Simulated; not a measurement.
## Geometry relaxation, with input and output: C5H6MoN2O2 (part 2 of 2)

Continued. System: C5H6MoN2O2 (MoCp(NO)2H). Method: RKS PBE0-D4/def2-SVP. The geometry: GFN2-xTB start.

Geometry of the input (Å):
```
Mo -0.0561  -0.1005  -0.9089
C  -1.2794  0.0629  1.0748
C  -0.2488  1.0398  1.1013
C  0.9912  0.3703  1.1059
C  0.7393  -1.0276  1.0845
C  -0.6616  -1.2085  1.0838
H  -2.3338  0.2533  1.2569
H  -0.3954  2.1019  1.2617
H  1.9586  0.8299  1.2712
H  1.4766  -1.8037  1.2727
H  -1.1735  -2.1554  1.2137
N  1.3554  -0.1207  -1.9613
O  2.3406  -0.0474  -2.5997
N  -0.7698  1.1117  -1.9680
O  -1.1910  2.0027  -2.6099
H  -0.7523  -1.3087  -1.6786
```

**Trajectory as extended XYZ (Å, eV, eV/Å), 8 frames, from step=1 to step=8**
```
16
Properties=species:S:1:pos:R:3:forces:R:3 step=1 energy=-14188.28994
Mo   -0.0561   -0.1005   -0.9089    0.5442   0.9411   1.3232
C    -1.2794    0.0629    1.0748   -0.2072  -0.0073   0.7799
C    -0.2488    1.0398    1.1013   -0.1543   0.1262   0.5816
C     0.9912    0.3703    1.1059    0.1794  -0.0711   0.5956
C     0.7393   -1.0276    1.0845    0.1045  -0.1643   0.7734
C    -0.6616   -1.2085    1.0838   -0.1892  -0.3228   0.3447
H    -2.3338    0.2533    1.2569   -0.1532   0.0232  -0.3832
H    -0.3954    2.1019    1.2617   -0.0187   0.2547  -0.3172
H     1.9586    0.8299    1.2712    0.2356   0.1297  -0.3159
H     1.4766   -1.8037    1.2727    0.1023  -0.1168  -0.3826
H    -1.1735   -2.1554    1.2137   -0.1012  -0.1871  -0.2893
N     1.3554   -0.1207   -1.9613    2.7260  -0.1998  -1.8076
O     2.3406   -0.0474   -2.5997   -1.1022  -0.0835   0.7463
N    -0.7698    1.1117   -1.9680   -1.5244   2.2556  -1.8157
O    -1.1910    2.0027   -2.6099    0.4679  -0.9959   0.7456
H    -0.7523   -1.3087   -1.6786   -0.9095  -1.5818  -0.5789
16
Properties=species:S:1:pos:R:3:forces:R:3 step=2 energy=-14188.69002
Mo   -0.0029   -0.0095   -0.8804   -0.4891  -0.8255   0.4894
C    -1.2757    0.0697    1.1640   -0.8113   0.1353  -0.2569
C    -0.2447    1.0508    1.2243   -0.2974   0.5693  -0.1729
C     0.9990    0.3776    1.2314    0.6285   0.0583  -0.1804
C     0.7411   -1.0226    1.1758    0.5563  -0.6086  -0.2575
C    -0.6630   -1.2088    1.1211   -0.3678  -0.6675  -0.1802
H    -2.3695    0.2621    1.1260    0.7397  -0.0875   0.0653
H    -0.3949    2.1417    1.2171    0.0702  -0.4024   0.1440
H     1.9944    0.8480    1.2310   -0.3660  -0.1570   0.1391
H     1.5007   -1.8327    1.1454   -0.4729   0.5634   0.0679
H    -1.1901   -2.1830    1.0223    0.3824   0.7074   0.1800
N     1.4166   -0.1307   -1.9809    0.5903   0.2355  -0.3606
O     2.3844   -0.1212   -2.6308   -0.3389  -0.1542   0.2236
N    -0.8127    1.1555   -1.9890   -0.0921   0.6379  -0.3677
O    -1.2837    1.9977   -2.6436    0.0412  -0.3909   0.2380
H    -0.7989   -1.3947   -1.5337    0.2271   0.3866   0.2288
16
Properties=species:S:1:pos:R:3:forces:R:3 step=3 energy=-14188.75697
Mo   -0.0092   -0.0208   -0.8884   -0.0391  -0.0662   0.4056
C    -1.2776    0.0718    1.1292   -0.1723   0.0041   0.0298
C    -0.2453    1.0514    1.2014   -0.1183   0.1905  -0.0312
C     1.0007    0.3757    1.2075    0.2189   0.0018  -0.0277
C     0.7427   -1.0243    1.1409    0.0969  -0.1498   0.0273
C    -0.6634   -1.2075    1.1006   -0.0891  -0.1571  -0.1036
H    -2.3535    0.2650    1.1188    0.1453  -0.0071  -0.0035
H    -0.3929    2.1331    1.2563    0.0300  -0.1281  -0.0127
H     1.9873    0.8421    1.2681   -0.1198  -0.0437  -0.0121
H     1.4919   -1.8206    1.1404   -0.0865   0.1178  -0.0044
H    -1.1842   -2.1678    1.0561    0.0867   0.1594  -0.0138
N     1.4230   -0.1324   -1.9815    0.2362   0.0572  -0.2307
O     2.3942   -0.1317   -2.6214   -0.1122  -0.0795   0.1071
N    -0.8201    1.1573   -1.9899   -0.0723   0.2331  -0.2342
O    -1.3027    1.9962   -2.6350   -0.0131  -0.1415   0.1096
H    -0.7911   -1.3875   -1.5032    0.0086   0.0091  -0.0055
16
Properties=species:S:1:pos:R:3:forces:R:3 step=4 energy=-14188.76598
Mo    0.0016   -0.0027   -0.8774   -0.0503  -0.0813   0.0074
C    -1.2766    0.0760    1.1276    0.0774  -0.0158  -0.0192
C    -0.2436    1.0547    1.2097   -0.0573   0.0092   0.0265
C     1.0037    0.3765    1.2163    0.0389  -0.0473   0.0283
C     0.7439   -1.0233    1.1396   -0.0515   0.0528  -0.0188
C    -0.6627   -1.2038    1.0800    0.0202   0.0493   0.0191
H    -2.3464    0.2711    1.1119   -0.0573   0.0197  -0.0097
H    -0.3888    2.1322    1.2769    0.0074   0.0023  -0.0100
H     1.9866    0.8404    1.2901   -0.0016   0.0069  -0.0101
H     1.4895   -1.8152    1.1349    0.0461  -0.0364  -0.0097
H    -1.1812   -2.1573    1.0155   -0.0186  -0.0343  -0.0005
N     1.4289   -0.1404   -1.9825    0.0851   0.1300  -0.0172
O     2.3970   -0.1676   -2.6239   -0.0358  -0.0875   0.0133
N    -0.8339    1.1538   -1.9919    0.0648   0.1449  -0.0226
O    -1.3425    1.9735   -2.6393   -0.0553  -0.0847   0.0193
H    -0.7755   -1.3679   -1.4876   -0.0120  -0.0278   0.0040
16
Properties=species:S:1:pos:R:3:forces:R:3 step=5 energy=-14188.76850
Mo    0.0033   -0.0004   -0.8776   -0.0229  -0.0394   0.0193
C    -1.2755    0.0785    1.1262    0.0536  -0.0190  -0.0206
C    -0.2422    1.0563    1.2106   -0.0363   0.0059   0.0246
C     1.0049    0.3769    1.2174    0.0249  -0.0309   0.0260
C     0.7441   -1.0222    1.1385   -0.0425   0.0324  -0.0199
C    -0.6626   -1.2017    1.0781    0.0161   0.0386   0.0018
H    -2.3454    0.2749    1.1066   -0.0464   0.0157  -0.0009
H    -0.3867    2.1340    1.2770    0.0087  -0.0001  -0.0073
H     1.9883    0.8401    1.2908   -0.0044   0.0067  -0.0077
H     1.4897   -1.8146    1.1302    0.0367  -0.0296  -0.0009
H    -1.1816   -2.1546    1.0094   -0.0182  -0.0334   0.0046
N     1.4344   -0.1402   -1.9769    0.0181   0.0763  -0.0025
O     2.4043   -0.1857   -2.6132    0.0231  -0.0522  -0.0195
N    -0.8391    1.1559   -1.9864    0.0612   0.0477   0.0018
O    -1.3663    1.9667   -2.6285   -0.0644  -0.0022  -0.0255
H    -0.7694   -1.3639   -1.5022   -0.0073  -0.0165   0.0267
16
Properties=species:S:1:pos:R:3:forces:R:3 step=6 energy=-14188.77068
Mo    0.0120    0.0135   -0.8767   -0.0047   0.0080  -0.0236
C    -1.2743    0.0825    1.1197    0.0289  -0.0084  -0.0023
C    -0.2399    1.0577    1.2172    0.0070  -0.0244   0.0034
C     1.0068    0.3755    1.2246   -0.0241  -0.0105   0.0033
C     0.7438   -1.0222    1.1328   -0.0223   0.0196  -0.0028
C    -0.6634   -1.1985    1.0668    0.0140   0.0310  -0.0080
H    -2.3443    0.2822    1.0954   -0.0183   0.0041   0.0030
H    -0.3815    2.1352    1.2874    0.0018   0.0143   0.0010
H     1.9900    0.8374    1.3020    0.0109   0.0086   0.0010
H     1.4891   -1.8157    1.1201    0.0131  -0.0138   0.0029
H    -1.1841   -2.1505    0.9912   -0.0105  -0.0193   0.0029
N     1.4451   -0.1353   -1.9754    0.0010  -0.0219   0.0036
O     2.4155   -0.2128   -2.6088   -0.0161   0.0084   0.0050
N    -0.8469    1.1601   -1.9865   -0.0220   0.0044  -0.0020
O    -1.4074    1.9510   -2.6265    0.0221  -0.0282   0.0159
H    -0.7605   -1.3600   -1.4833    0.0193   0.0280  -0.0034
16
Properties=species:S:1:pos:R:3:forces:R:3 step=7 energy=-14188.77090
Mo    0.0142    0.0173   -0.8763   -0.0170  -0.0312  -0.0213
C    -1.2737    0.0840    1.1192   -0.0037  -0.0020   0.0053
C    -0.2388    1.0581    1.2201    0.0066  -0.0001   0.0028
C     1.0072    0.3751    1.2275   -0.0033   0.0024   0.0038
C     0.7434   -1.0221    1.1322    0.0018  -0.0030   0.0051
C    -0.6638   -1.1973    1.0647   -0.0023   0.0016  -0.0060
H    -2.3442    0.2846    1.0955    0.0050  -0.0008   0.0007
H    -0.3794    2.1359    1.2925    0.0015   0.0000  -0.0003
H     1.9907    0.8367    1.3072   -0.0005   0.0009  -0.0004
H     1.4886   -1.8166    1.1202   -0.0037   0.0032   0.0005
H    -1.1854   -2.1494    0.9893    0.0013   0.0025  -0.0026
N     1.4456   -0.1360   -1.9757    0.0146   0.0092   0.0049
O     2.4147   -0.2178   -2.6103   -0.0101  -0.0003  -0.0039
N    -0.8498    1.1578   -1.9870   -0.0002   0.0175   0.0044
O    -1.4157    1.9432   -2.6286    0.0034  -0.0109  -0.0041
H    -0.7536   -1.3535   -1.4906    0.0068   0.0109   0.0112
16
Properties=species:S:1:pos:R:3:forces:R:3 step=8 energy=-14188.77100
Mo    0.0147    0.0181   -0.8752   -0.0074  -0.0132  -0.0133
C    -1.2735    0.0848    1.1200   -0.0045  -0.0031   0.0048
C    -0.2378    1.0580    1.2219    0.0037   0.0008   0.0042
C     1.0076    0.3739    1.2294   -0.0021   0.0016   0.0042
C     0.7425   -1.0229    1.1329    0.0028  -0.0046   0.0049
C    -0.6648   -1.1969    1.0646   -0.0017   0.0033  -0.0036
H    -2.3438    0.2863    1.0966    0.0038  -0.0001  -0.0003
H    -0.3773    2.1359    1.2955    0.0010   0.0003  -0.0012
H     1.9914    0.8347    1.3101   -0.0002   0.0003  -0.0011
H     1.4870   -1.8181    1.1211   -0.0026   0.0024  -0.0006
H    -1.1871   -2.1485    0.9879    0.0008   0.0015  -0.0011
N     1.4451   -0.1325   -1.9763   -0.0046   0.0053   0.0061
O     2.4113   -0.2123   -2.6153    0.0071  -0.0010  -0.0067
N    -0.8498    1.1557   -1.9886    0.0086  -0.0034   0.0060
O    -1.4147    1.9369   -2.6358   -0.0075   0.0064  -0.0077
H    -0.7508   -1.3532   -1.4889    0.0028   0.0034   0.0051
```

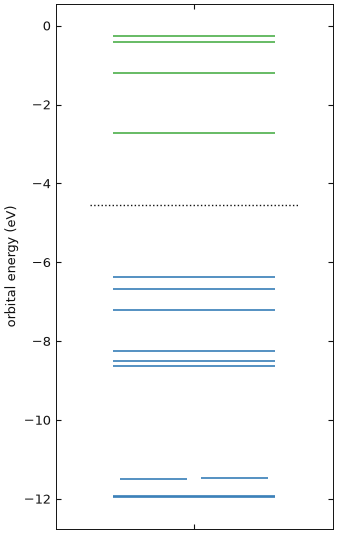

Fig. 1: Orbital energies near the frontier; the dotted line parts filled from empty levels, and levels within 0.02 eV of each other stand side by side. Highest filled −6.38 eV, lowest empty −2.71 eV, 3.67 eV apart.

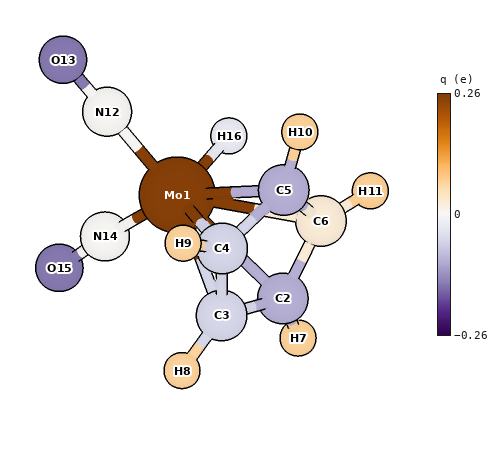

Fig. 2: Mulliken charges, as the colour of each atom (ball-and-stick view, seen at a tilt; atoms are numbered from 1 in the order of the input; Mulliken charges depend strongly on the basis). By element: Mo +0.25, C −0.10 to +0.03, H −0.02 to +0.07, N 0.00 and O −0.15 e.

**Summary**

| quantity | value |
| --- | --- |
| outcome | converged |
| total energy | −14188.7710 eV |
| mean-field energy | −14188.3137 eV |
| dispersion energy | −0.4574 eV |
| HOMO | −6.38 eV |
| LUMO | −2.71 eV |
| largest force (length of the vector) at the end | 0.020 eV/Å |
| dipole moment | 3.63 D |
| wall time | 42 s (CPU time 2.6 min) |
| peak memory | 0.65 GiB |

Hardware used: 4 threads of Arm Neoverse V2. The host was shared, and the program was a development build.
